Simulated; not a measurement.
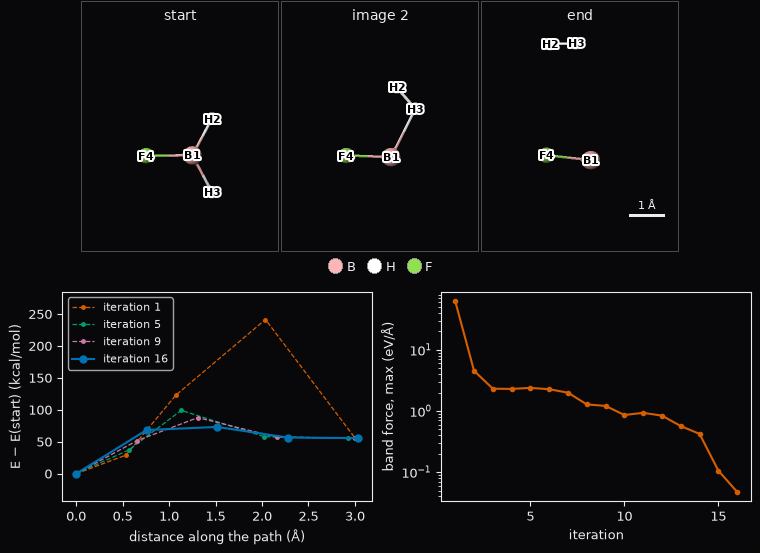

A nudged-elastic-band calculation for BH2F. Images are numbered from 0 (start) to 4 (end). The plot follows the band through its iterations. A ball-and-stick model, seen face on.

These are results of RKS BLYP-D4/6-31G* in the program, not measurements. Settings: 3 movable images; no climbing image; force threshold 0.05 eV/Å; iteration limit 60; starting path through a guess of the saddle point.

### How did the profile develop, and is the result final?

The run is converged, with reservations. The band converged in 16 iterations. The largest component of the band force went from 62 to 0.047 eV/Å. No image climbed, so unless symmetry puts the highest image on the saddle point, the true maximum along this path can be higher. So few images resolve the path coarsely. The first iteration put the highest image at 241.5 kcal/mol. Forward barrier 73.3 kcal/mol, backward barrier 17.5 kcal/mol, with image 2 at the top; the reaction energy is +55.7 kcal/mol.

Cost: 21 s on 1 thread of Arm Neoverse V1, with other jobs on the host, peak memory 0.079 GiB.
